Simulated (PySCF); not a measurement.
**C4H13FSSi2: density, localisation and related maps**

Input

```
{"job": {"kind": "nmr", "xc": "PBE0", "basis": "pcSseg-1"}, "charge": 0, "multiplicity": 1}
C     -1.763586     1.347661    -0.081703
C     -1.302385    -0.009538     0.442553
C     -1.706974    -1.123723    -0.509817
S     -3.523527    -1.299150    -0.688401
Si     0.581226    -0.042787     0.769253
F      0.903981    -1.531346     1.327721
C      1.620334     0.203396    -0.786840
Si     3.500744     0.195515    -0.481231
H     -1.538651     2.132629     0.635923
H     -1.265489     1.586032    -1.019277
H     -2.837522     1.341564    -0.261573
H     -1.810068    -0.190590     1.397823
H     -1.323069    -2.090084    -0.183556
H     -1.357902    -0.923071    -1.522531
H     -3.760224    -1.583478     0.591344
H      0.921081     0.830357     1.885032
H      1.347973     1.143403    -1.264758
H      1.383076    -0.583711    -1.504128
H      4.176607     0.396799    -1.766861
H      3.910400    -1.079562     0.101039
H      3.835054     1.296626     0.424515
```

Command:

```sh
OMP_NUM_THREADS=1 python probes_run.py task.json out
```

Geometry: GFN2-xTB.

Computed with PBE0/pcSseg-1, SCF density, gas phase, non-relativistic in PySCF.

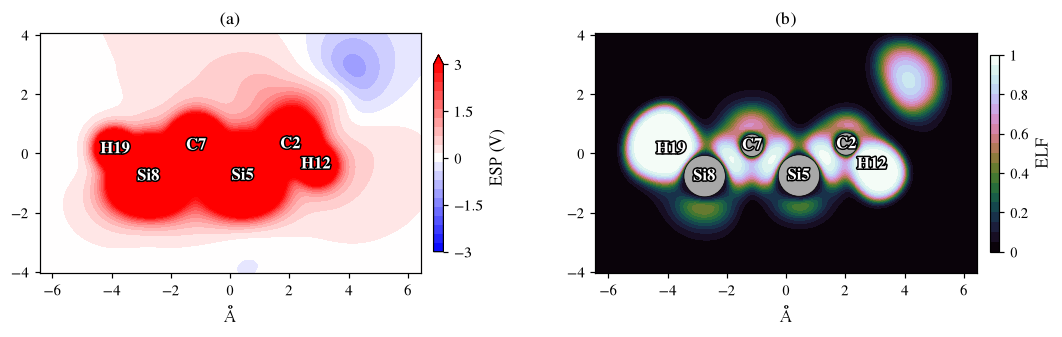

Figure 1. (a) electrostatic potential; (b) ELF on the plane of atoms C2, Si5 and C7. Grey discs cover the atomic cores in the ELF map.

Q: Read the bonding off the picture.

A:
- The plane passes through C, Si and H nuclei.
- C–Si (1.89 Å): the ELF peaks at about 0.95 between the atoms (a shared electron pair).
- C–H (1.10 Å): the ELF climbs to about 1 towards the hydrogen, as it does in any bond to H (a covalent bond by its length).
- Si–H (1.47 Å): the ELF climbs to about 1 towards the hydrogen.
- In this plane, outside the dense part of the molecule, the potential is most negative (−1.1 V) near S4, which lies off the plane.

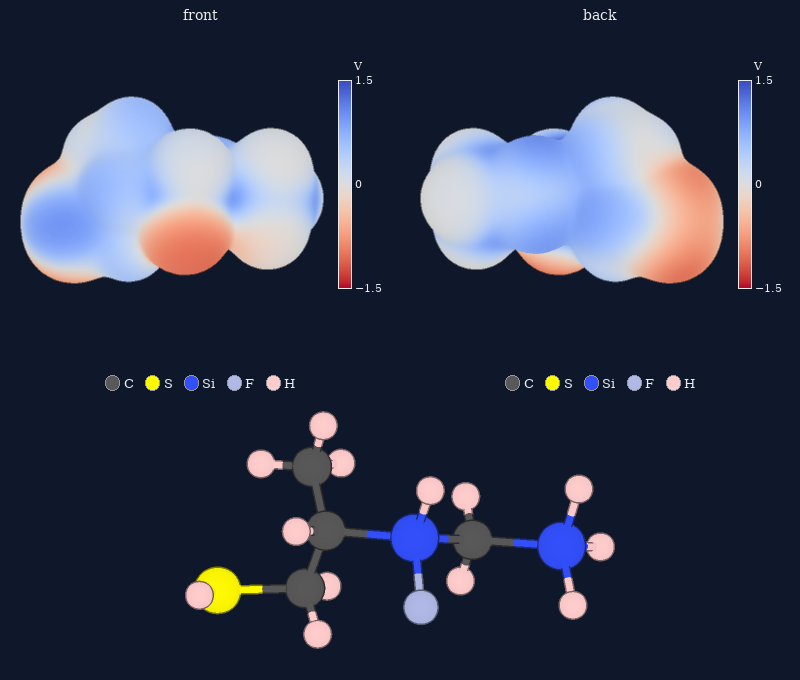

Figure 2. The molecular electrostatic potential painted on the density surface at 0.001 e/bohr³, seen from the front and from behind; red is negative and blue positive. The bare structure is drawn below in the same view.

Q: Describe the electrostatic potential map.

A: The most negative region (about −1.0 V) lies over S4 and F6, the most positive (about +1.0 V) over Si5, H15 and H17.

Q: How polar is the molecule by this calculation?

A: Its dipole moment is 1.60 D.

The PBE0/pcSseg-1 NMR shielding run behind this (21 atoms in its input) needed 2.5 min of wall time on one thread of Intel Xeon at 2.5 GHz, with a peak memory of 1.1 GiB. The host was shared with other jobs.
